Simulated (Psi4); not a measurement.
# Property calculation, with input and output: SiO2

System: SiO2.
Method: CASSCF/aug-cc-pVDZ, RHF (Psi4 1.11).

The run did not end well. The geometry comes from this level: PBE0-D4/def2-TZVP.

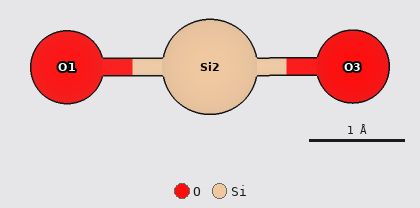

*The structure (ball-and-stick view, seen on its broad side; atoms are numbered from 1 in the order of the input).*

Bond lengths as drawn: O–Si 1.51 Å.

## The input (o2si.in)
```
memory 1600 mb

molecule m {
  0 1
  O      0.697730     1.229600     0.518760
  Si    -0.000010     0.000000     0.000000
  O     -0.697730    -1.229610    -0.518760
  symmetry c1
}

set basis aug-cc-pVDZ
set puream true
set scf_type df
set restricted_docc [11]
set active [8]
set mcscf_type df
set mcscf_maxiter 80
set mcscf_r_convergence 0.0001
set mcscf_e_convergence 1e-06
set nat_orbs true

energy_value, wavefunction = energy("casscf", return_wfn=True)
oeprop(wavefunction, "DIPOLE", "QUADRUPOLE", "MULLIKEN_CHARGES", "LOWDIN_CHARGES")
print_variables()
```

Machine: 1 thread of AMD EPYC (Zen 5), 16 GiB of memory available, shared host.

Launch command:
```bash
psi4 -n 1 o2si.in o2si.out
```

## The program's output
```
Psi4 1.11 release

   => Loading Basis Set <=

    Name: AUG-CC-PVDZ
    Role: ORBITAL
    Keyword: BASIS

         ---------------------------------------------------------
                                   SCF
                              RHF Reference
                        1 Threads,   1525 MiB Core
         ---------------------------------------------------------

  ==> Geometry <==

    Molecular point group: c1
    Full point group: C_inf_v

    Geometry (in Angstrom), charge = 0, multiplicity = 1:

       Center              X                  Y                   Z               Mass
    ------------   -----------------  -----------------  -----------------  -----------------
         O           -0.000005956041    -0.000000107806     1.505944328419    15.994914619570
         SI          -0.000005956041    -0.000000107806    -0.000000293803    27.976926534650
         O            0.000016373835     0.000000296371    -1.505943814524    15.994914619570

  Running in c1 symmetry.

  Rotational constants: A = ************  B =      0.23236  C =      0.23236 [cm^-1]
  Rotational constants: A = ************  B =   6966.06610  C =   6966.06610 [MHz]
  Nuclear repulsion =   89.956438948079580

  Charge       = 0
  Multiplicity = 1
  Electrons    = 30
  Nalpha       = 15
  Nbeta        = 15

  ==> Algorithm <==

  SCF Algorithm Type is DF.
  DIIS enabled.
  MOM disabled.
  Fractional occupation disabled.
  Guess Type is SAD.
  Energy threshold   = 1.00e-08
  Density threshold  = 1.00e-08
  Integral threshold = 1.00e-12

  ==> Primary Basis <==

  Basis Set: AUG-CC-PVDZ
    Blend: AUG-CC-PVDZ
    Number of shells: 29
    Number of basis functions: 73
    Number of Cartesian functions: 79
    Spherical Harmonics?: true
    Max angular momentum: 2

   => Loading Basis Set <=

    Name: (AUG-CC-PVDZ AUX)
    Role: JKFIT
    Keyword: DF_BASIS_SCF

  ==> Integral Setup <==

  DFHelper Memory: AOs need 0.013 GiB; user supplied 1.118 GiB.
  SCF_SUBTYPE=INCORE selected. In-core MEM_DF algorithm will be used.
  Using in-core AOs.

  ==> MemDFJK: Density-Fitted J/K Matrices <==

    J tasked:                   Yes
    K tasked:                   Yes
    wK tasked:                   No
    Memory [MiB]:              1144
    Algorithm:                 Core
    Schwarz Cutoff:           1E-12
    Mask sparsity (%):       0.0000
    Fitting Condition:        1E-10

   => Auxiliary Basis Set <=

  Basis Set: (AUG-CC-PVDZ AUX)
    Blend: AUG-CC-PVDZ-JKFIT
    Number of shells: 96
    Number of basis functions: 300
    Number of Cartesian functions: 352
    Spherical Harmonics?: true
    Max angular momentum: 3

  Minimum eigenvalue in the overlap matrix is 8.1910198603E-04.
  Reciprocal condition number of the overlap matrix is 1.6502414098E-04.
    Using symmetric orthogonalization.

  ==> Pre-Iterations <==

  SCF Guess: Superposition of Atomic Densities via on-the-fly atomic UHF (no occupation information).

   -------------------------
    Irrep   Nso     Nmo
   -------------------------
     A         73      73
   -------------------------
    Total      73      73
   -------------------------

  ==> Iterations <==

                           Total Energy        Delta E     RMS |[F,P]|

   @DF-RHF iter SAD:  -437.50069201118851   -4.37501e+02   0.00000e+00
   @DF-RHF iter   1:  -438.40700753501153   -9.06316e-01   1.04709e-02 ADIIS/DIIS
   @DF-RHF iter   2:  -438.45029858039948   -4.32910e-02   9.87849e-03 ADIIS/DIIS
   @DF-RHF iter   3:  -438.65192198270557   -2.01623e-01   2.74137e-04 ADIIS/DIIS
   @DF-RHF iter   4:  -438.65220959265025   -2.87610e-04   4.28161e-05 DIIS
   @DF-RHF iter   5:  -438.65222086830022   -1.12756e-05   1.17557e-05 DIIS
   @DF-RHF iter   6:  -438.65222215426849   -1.28597e-06   3.41516e-06 DIIS
   @DF-RHF iter   7:  -438.65222228422067   -1.29952e-07   9.46255e-07 DIIS
   @DF-RHF iter   8:  -438.65222229352008   -9.29941e-09   1.87088e-07 DIIS
   @DF-RHF iter   9:  -438.65222229377281   -2.52726e-10   2.96244e-08 DIIS
   @DF-RHF iter  10:  -438.65222229377537   -2.55795e-12   1.89643e-08 DIIS
   @DF-RHF iter  11:  -438.65222229377582   -4.54747e-13   1.89928e-09 DIIS
  Energy and wave function converged.

  ==> Post-Iterations <==

    Orbital Energies [Eh]
    ---------------------

    Doubly Occupied:

       1A    -68.905768     2A    -20.596046     3A    -20.596030
       4A     -6.253877     5A     -4.359606     6A     -4.359220
       7A     -4.359220     8A     -1.335455     9A     -1.309226
      10A     -0.658192    11A     -0.573926    12A     -0.556473
      13A     -0.556473    14A     -0.510525    15A     -0.510525

    Virtual:

      16A     -0.011083    17A      0.044612    18A      0.044612
      19A      0.068081    20A      0.095106    21A      0.126207
      22A      0.126207    23A      0.195652    24A      0.195652
      25A      0.198117    26A      0.209659    27A      0.209659
      28A      0.243226    29A      0.275879    30A      0.275879
      31A      0.317107    32A      0.337478    33A      0.435403
      34A      0.435403    35A      0.472063    36A      0.538267
      37A      0.538267    38A      0.562301    39A      0.632022
      40A      0.632022    41A      0.791285    42A      0.797604
      43A      0.797604    44A      0.947559    45A      0.947559
      46A      0.961818    47A      1.114945    48A      1.114945
      49A      1.246296    50A      1.246296    51A      1.252382
      52A      1.310940    53A      1.310940    54A      1.396318
      55A      1.496303    56A      1.496303    57A      1.520471
      58A      1.644947    59A      1.857210    60A      1.903706
      61A      1.903706    62A      3.097394    63A      3.198149
      64A      3.559747    65A      3.559747    66A      3.626676
      67A      3.626676    68A      3.666024    69A      3.667801
      70A      3.667801    71A      3.679836    72A      3.679836
      73A      3.833274

    Final Occupation by Irrep:
              A
    DOCC [    15 ]
    NA   [    15 ]
    NB   [    15 ]

  @DF-RHF Final Energy:  -438.65222229377582

   => Energetics <=

    Nuclear Repulsion Energy =             89.9564389480795796
    One-Electron Energy =                -786.3362010760010889
    Two-Electron Energy =                 257.7275398341456594
    Total Energy =                       -438.6522222937758215

Computation Completed

Properties will be evaluated at   0.000000,   0.000000,   0.000000 [a0]

Properties computed using the SCF density matrix

 Multipole Moments:

 ------------------------------------------------------------------------------------
     Multipole            Electronic (a.u.)      Nuclear  (a.u.)        Total (a.u.)
 ------------------------------------------------------------------------------------

 L = 1.  Multiply by 2.5417464519 to convert [e a0] to [Debye]
 Dipole X            :         -0.0000301           -0.0000001           -0.0000302
 Dipole Y            :         -0.0000005           -0.0000000           -0.0000005
 Dipole Z            :         -0.0000017           -0.0000000           -0.0000017
 Magnitude           :                                                    0.0000302

 ------------------------------------------------------------------------------------

	total time  =          0 seconds =       0.00 minutes
  Constructing Basis Sets for MCSCF...

   => Loading Basis Set <=

    Name: (AUG-CC-PVDZ AUX)
    Role: JKFIT
    Keyword: DF_BASIS_SCF

         ---------------------------------------------------------
                Multi-Configurational Self-Consistent Field
                            (a 'D E T C I' module)

         ---------------------------------------------------------

   ==> Parameters <==

    EX LEVEL       =        8      H0 BLOCKSIZE  =     1000
    VAL EX LEVEL   =        0      H0 GUESS SIZE =     1000
    H0COUPLINGSIZE =        0      H0 COUPLING   =       NO
    MAXITER        =       12      NUM PRINT     =       20
    NUM ROOTS      =        1      ICORE         =        1
    PRINT LVL      =        1      FCI           =      YES
    R CONV         = 1.00e-07      MIXED         =      YES
    E CONV         = 1.00e-06      MIXED4        =      YES
    R4S            =       NO      REPL OTF      =       NO
    DIAG METHOD    =      SEM      FOLLOW ROOT   =        0
    PRECONDITIONER = DAVIDSON      UPDATE        = DAVIDSON
    S              =   0.0000      Ms0           =      YES
    GUESS VECTOR   =  H0BLOCK      OPENTYPE      =     NONE
    COLLAPSE SIZE  =        1      HD AVG        = EVANGELISTI
    MAX NUM VECS   =       13      REF SYM       =     AUTO
    IOPEN        =       NO

    EX ALLOW       =  1  1  1  1  1  1  1  1
    STATE AVERAGE  =  0(1.00)

   ==> CI Orbital and Space information <==

   ------------------------------------
               Space    Total     A
   ------------------------------------
                 Nso       73    73
                 Nmo       73    73
               Ndocc       15    15
               Nsocc        0     0
   ------------------------------------
               MCSCF Spaces
   ------------------------------------
         Frozen DOCC        0     0
     Restricted DOCC       11    11
              Active        8     8
     Restricted UOCC       54    54
         Frozen UOCC        0     0
   ------------------------------------

   ==> Setting up CI strings <==

    There are 70 alpha and 70 beta strings
    The CI space requires 4900 (4.90E+03) determinants and 1 blocks

   ==> Setting up DF-MCSCF integrals <==

  DFHelper Memory: AOs need 0.013 GiB; user supplied 1.192 GiB.
  SCF_SUBTYPE=INCORE selected. In-core MEM_DF algorithm will be used.
  Using in-core AOs.

  ==> MemDFJK: Density-Fitted J/K Matrices <==

    J tasked:                   Yes
    K tasked:                   Yes
    wK tasked:                   No
    Memory [MiB]:              1220
    Algorithm:                 Core
    Schwarz Cutoff:           1E-12
    Mask sparsity (%):       0.0000
    Fitting Condition:        1E-10

   => Auxiliary Basis Set <=

  Basis Set: (AUG-CC-PVDZ AUX)
    Blend: AUG-CC-PVDZ-JKFIT
    Number of shells: 96
    Number of basis functions: 300
    Number of Cartesian functions: 352
    Spherical Harmonics?: true
    Max angular momentum: 3

  DFHelper Memory: AOs need 0.013 GiB; user supplied 1.192 GiB.
  SCF_SUBTYPE=INCORE selected. In-core MEM_DF algorithm will be used.
  Using in-core AOs.

   ==> Starting DF-MCSCF iterations <==

           Iter         Total Energy       Delta E   Orb RMS    CI RMS  NCI NORB
   @DF-MCSCF  1:   -438.653551928515   -1.3296e-03  3.18e-04  8.44e-07    6    1  Initial CI
      Warning! Maxstep = 2.41, scaling to 0.50
   @DF-MCSCF  2:   -438.666263497220   -1.2712e-02  2.75e-03  3.00e-07   11    1  TS
      Warning! Maxstep = 0.65, scaling to 0.50
   @DF-MCSCF  3:   -438.701285844863   -3.5022e-02  4.09e-03  1.12e-06   11    1  TS
   @DF-MCSCF  4:   -438.706041783285   -4.7559e-03  1.33e-03  1.94e-06   10    1  TS, DIIS
   @DF-MCSCF  5:   -438.706498588828   -4.5681e-04  4.24e-04  5.47e-07   10    1  TS, DIIS
   @DF-MCSCF  6:   -438.709869159325   -3.3706e-03  1.04e-03  3.46e-07   12    1  TS, DIIS
      Warning! Maxstep = 0.58, scaling to 0.50
   @DF-MCSCF  7:   -438.707723984721    2.1452e-03  6.71e-04  3.74e-07   11    1  TS, DIIS
      Warning! Maxstep = 0.51, scaling to 0.50
   @DF-MCSCF  8:   -438.709739154395   -2.0152e-03  1.06e-03  3.50e-07   11    1  TS, DIIS
      Warning! Maxstep = 0.59, scaling to 0.50
   @DF-MCSCF  9:   -438.709387481169    3.5167e-04  1.01e-03  4.52e-07    9    1  TS, DIIS
      Warning! Maxstep = 0.58, scaling to 0.50
   @DF-MCSCF 10:   -438.732027875057   -2.2640e-02  1.85e-03  9.67e-07   12    1  TS, DIIS
   @DF-MCSCF 11:   -438.731939974097    8.7901e-05  1.84e-03  8.07e-07    7    1  TS, DIIS
   @DF-MCSCF 12:   -438.732358531707   -4.1856e-04  1.83e-03  9.13e-07    8    1  TS, DIIS
   @DF-MCSCF 13:   -438.732795136590   -4.3660e-04  1.80e-03  1.03e-06    8    1  TS, DIIS
   @DF-MCSCF 14:   -438.729802920404    2.9922e-03  1.73e-03  1.10e-06   10    1  TS, DIIS
   @DF-MCSCF 15:   -438.731919918559   -2.1170e-03  1.46e-03  1.44e-06   10    1  TS, DIIS
   @DF-MCSCF 16:   -438.736048009893   -4.1281e-03  6.51e-04  0.00e+00   12    1  TS, DIIS
   @DF-MCSCF 17:   -438.737815799425   -1.7678e-03  9.24e-04  0.00e+00   12    1  TS, DIIS
   @DF-MCSCF 18:   -438.737238945623    5.7685e-04  4.94e-04  0.00e+00   12    1  TS, DIIS
   @DF-MCSCF 19:   -438.737340941957   -1.0200e-04  5.21e-04  0.00e+00   12    1  TS, DIIS
   @DF-MCSCF 20:   -438.737277900982    6.3041e-05  2.27e-04  0.00e+00   12    1  TS, DIIS
   @DF-MCSCF 21:   -438.737477862433   -1.9996e-04  3.86e-04  0.00e+00   12    1  TS, DIIS
   @DF-MCSCF 22:   -438.737427569584    5.0293e-05  3.43e-04  3.66e-07   12    1  TS, DIIS
   @DF-MCSCF 23:   -438.737497328806   -6.9759e-05  3.84e-04  0.00e+00   12    1  TS, DIIS
   @DF-MCSCF 24:   -438.737485815912    1.1513e-05  4.47e-04  0.00e+00   12    1  TS, DIIS
   @DF-MCSCF 25:   -438.737447977762    3.7838e-05  4.11e-04  3.11e-07   12    1  TS, DIIS
   @DF-MCSCF 26:   -438.737560674289   -1.1270e-04  3.68e-04  0.00e+00   12    1  TS, DIIS
   @DF-MCSCF 27:   -438.737350405927    2.1027e-04  3.41e-04  0.00e+00   12    1  TS, DIIS
   @DF-MCSCF 28:   -438.738163711954   -8.1331e-04  9.42e-04  0.00e+00   12    1  TS, DIIS
   @DF-MCSCF 29:   -438.738082857154    8.0855e-05  8.84e-04  6.65e-07   11    1  TS, DIIS
   @DF-MCSCF 30:   -438.738073776860    9.0803e-06  8.71e-04  7.48e-07   11    1  TS, DIIS
   @DF-MCSCF 31:   -438.738076127229   -2.3504e-06  8.62e-04  7.20e-07   10    1  TS, DIIS
   @DF-MCSCF 32:   -438.738531506458   -4.5538e-04  1.01e-03  0.00e+00   12    1  TS, DIIS
   @DF-MCSCF 33:   -438.739038296366   -5.0679e-04  1.26e-03  0.00e+00   12    1  TS, DIIS
   @DF-MCSCF 34:   -438.738621832369    4.1646e-04  1.11e-03  6.17e-07   12    1  TS, DIIS
   @DF-MCSCF 35:   -438.737344120736    1.2777e-03  3.78e-04  0.00e+00   12    1  TS, DIIS
   @DF-MCSCF 36:   -438.738310047347   -9.6593e-04  8.41e-04  0.00e+00   12    1  TS, DIIS
   @DF-MCSCF 37:   -438.737643810163    6.6624e-04  6.48e-04  0.00e+00   12    1  TS, DIIS
   @DF-MCSCF 38:   -438.738057285270   -4.1348e-04  8.82e-04  0.00e+00   12    1  TS, DIIS
   @DF-MCSCF 39:   -438.737696264522    3.6102e-04  7.41e-04  0.00e+00   12    1  TS, DIIS
   @DF-MCSCF 40:   -438.737873788593   -1.7752e-04  8.50e-04  5.86e-07   12    1  TS, DIIS
   @DF-MCSCF 41:   -438.738072325881   -1.9854e-04  8.95e-04  5.77e-07   12    1  TS, DIIS
   @DF-MCSCF 42:   -438.737624316713    4.4801e-04  7.83e-04  0.00e+00   12    1  TS, DIIS
   @DF-MCSCF 43:   -438.737205951067    4.1837e-04  2.88e-04  0.00e+00   12    1  TS, DIIS
   @DF-MCSCF 44:   -438.737184101661    2.1849e-05  3.24e-04  0.00e+00   12    1  TS, DIIS
   @DF-MCSCF 45:   -438.737599537475   -4.1544e-04  6.20e-04  0.00e+00   12    1  TS, DIIS
   @DF-MCSCF 46:   -438.737410888008    1.8865e-04  3.86e-04  0.00e+00   12    1  TS, DIIS
   @DF-MCSCF 47:   -438.737130400458    2.8049e-04  1.58e-04  0.00e+00   12    1  TS, DIIS
   @DF-MCSCF 48:   -438.737101928476    2.8472e-05  1.84e-04  0.00e+00   12    1  TS, DIIS
   @DF-MCSCF 49:   -438.737154478157   -5.2550e-05  2.49e-04  0.00e+00   12    1  TS, DIIS
   @DF-MCSCF 50:   -438.737349105836   -1.9463e-04  4.09e-04  0.00e+00   12    1  TS, DIIS
   @DF-MCSCF 51:   -438.737285093339    6.4012e-05  3.60e-04  3.06e-07   12    1  TS, DIIS
   @DF-MCSCF 52:   -438.737871521842   -5.8643e-04  7.22e-04  0.00e+00   12    1  TS, DIIS
   @DF-MCSCF 53:   -438.737872140337   -6.1849e-07  7.22e-04  4.43e-07   12    1  TS, DIIS
   @DF-MCSCF 54:   -438.737896853057   -2.4713e-05  7.33e-04  3.14e-07   11    1  TS, DIIS
   @DF-MCSCF 55:   -438.738569047616   -6.7219e-04  9.67e-04  0.00e+00   12    1  TS, DIIS
   @DF-MCSCF 56:   -438.739004633759   -4.3559e-04  1.16e-03  8.20e-07   12    1  TS, DIIS
   @DF-MCSCF 57:   -438.739577055061   -5.7242e-04  1.35e-03  5.99e-07   12    1  TS, DIIS
   @DF-MCSCF 58:   -438.739398197530    1.7886e-04  1.31e-03  9.03e-07   11    1  TS, DIIS
   @DF-MCSCF 59:   -438.738357513596    1.0407e-03  9.83e-04  1.18e-06   12    1  TS, DIIS
   @DF-MCSCF 60:   -438.744062313946   -5.7048e-03  2.43e-03  0.00e+00   12    1  TS, DIIS
   @DF-MCSCF 61:   -438.744863632691   -8.0132e-04  2.50e-03  1.59e-06   10    1  TS, DIIS
   @DF-MCSCF 62:   -438.745058207896   -1.9458e-04  2.52e-03  2.24e-06    8    1  TS, DIIS
   @DF-MCSCF 63:   -438.748147379165   -3.0892e-03  2.88e-03  2.30e-06   10    1  TS, DIIS
   @DF-MCSCF 64:   -438.749617640185   -1.4703e-03  2.97e-03  1.86e-06    9    1  TS, DIIS
   @DF-MCSCF 65:   -438.750330782120   -7.1314e-04  2.97e-03  2.79e-06    8    1  TS, DIIS
   @DF-MCSCF 66:   -438.750793593217   -4.6281e-04  2.95e-03  2.34e-06    8    1  TS, DIIS
   @DF-MCSCF 67:   -438.758106887148   -7.3133e-03  3.08e-03  2.03e-06   10    1  TS, DIIS
   @DF-MCSCF 68:   -438.761549222348   -3.4423e-03  3.42e-03  2.59e-06   10    1  TS, DIIS
   @DF-MCSCF 69:   -438.761790619114   -2.4140e-04  3.42e-03  1.78e-06    9    1  TS, DIIS
   @DF-MCSCF 70:   -438.764082120077   -2.2915e-03  3.10e-03  2.88e-06   10    1  TS, DIIS
   @DF-MCSCF 71:   -438.763181091495    9.0103e-04  2.87e-03  2.37e-06    9    1  TS, DIIS
   @DF-MCSCF 72:   -438.771010031416   -7.8289e-03  1.71e-03  2.58e-06   10    1  TS, DIIS
   @DF-MCSCF 73:   -438.773084996470   -2.0750e-03  1.01e-03  1.31e-06   10    1  TS, DIIS
   @DF-MCSCF 74:   -438.773627202606   -5.4221e-04  5.29e-04  7.46e-07    9    1  TS, DIIS
   @DF-MCSCF 75:   -438.773977594660   -3.5039e-04  4.14e-04  2.65e-07   10    1  TS, DIIS
   @DF-MCSCF 76:   -438.774015586208   -3.7992e-05  2.91e-04  2.38e-07   10    1  TS, DIIS
   @DF-MCSCF 77:   -438.773973340575    4.2246e-05  2.77e-04  2.26e-07    9    1  TS, DIIS
   @DF-MCSCF 78:   -438.773973406615   -6.6040e-08  2.37e-04  1.72e-07    9    1  TS, DIIS
   @DF-MCSCF 79:   -438.773991247331   -1.7841e-05  2.23e-04  9.29e-08    9    1  TS, DIIS
   @DF-MCSCF 80:   -438.774081450076   -9.0203e-05  1.89e-04  1.14e-07   10    1  TS, DIIS
   @DF-MCSCF Final Energy: -438.774081450075755

psi4.driver.p4util.exceptions.PsiException: MCSCF: Iterations did not converge!

Printing out the relevant lines from the Psithon --> Python processed input file:
    core.set_global_option("MCSCF_TYPE", "df")
    core.set_global_option("MCSCF_MAXITER", 80)
    core.set_global_option("MCSCF_R_CONVERGENCE", 0.0001)
    core.set_global_option("MCSCF_E_CONVERGENCE", 1e-06)
    core.set_global_option("NAT_ORBS", "true")
--> energy_value, wavefunction = energy("casscf", return_wfn=True)
    oeprop(wavefunction, "DIPOLE", "QUADRUPOLE", "MULLIKEN_CHARGES", "LOWDIN_CHARGES")
    print_variables()

!--------------------------------------!
!                                      !
!  MCSCF: Iterations did not converge! !
!                                      !
!--------------------------------------!

    Psi4 run time: 0:00:27.89
```

## Outcome

- outcome: not converged
- wall time: 29 s
- peak memory: 0.28 GiB

## What went wrong

The run did not converge: “MCSCF: Iterations did not converge!” Its last values are not results. Further notes kept with the run: active space taken by orbital order; may be a local solution.
